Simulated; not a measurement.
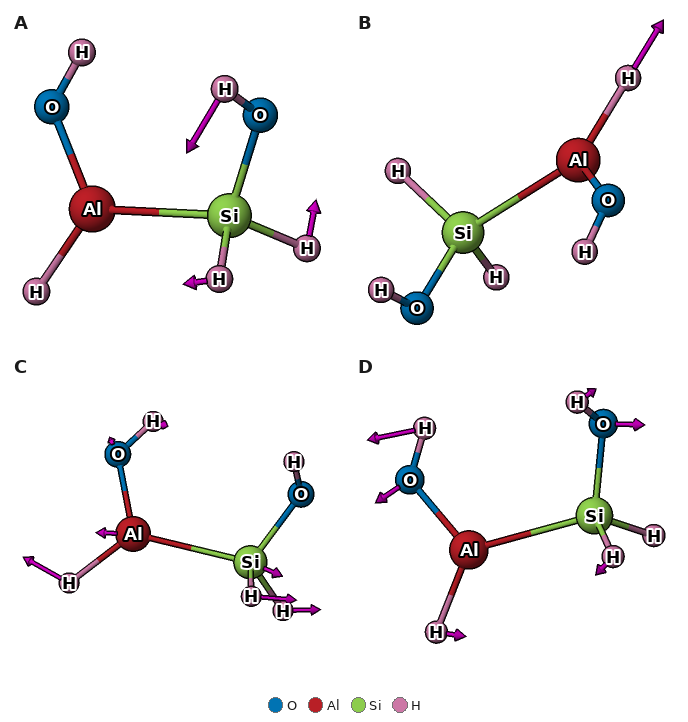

4 normal modes of one molecule or complex, as arrows. Harmonic vibrations computed with RKS PBE0-D4/def2-TZVP at a stationary point of the same level.

### Match the panels to the wavenumbers 74 cm⁻¹, 360 cm⁻¹, 900 cm⁻¹, 1927 cm⁻¹.

A: 900 cm⁻¹, angle bending
B: 1927 cm⁻¹, Al–H stretching
C: 360 cm⁻¹
D: 74 cm⁻¹, angle bending

Time and hardware: the PBE0-D4/def2-TZVP vibrational analysis behind this (9 atoms in its input) took 2 min of wall time on 2 threads of Arm Neoverse V1. The host was shared, and the program was a development build.
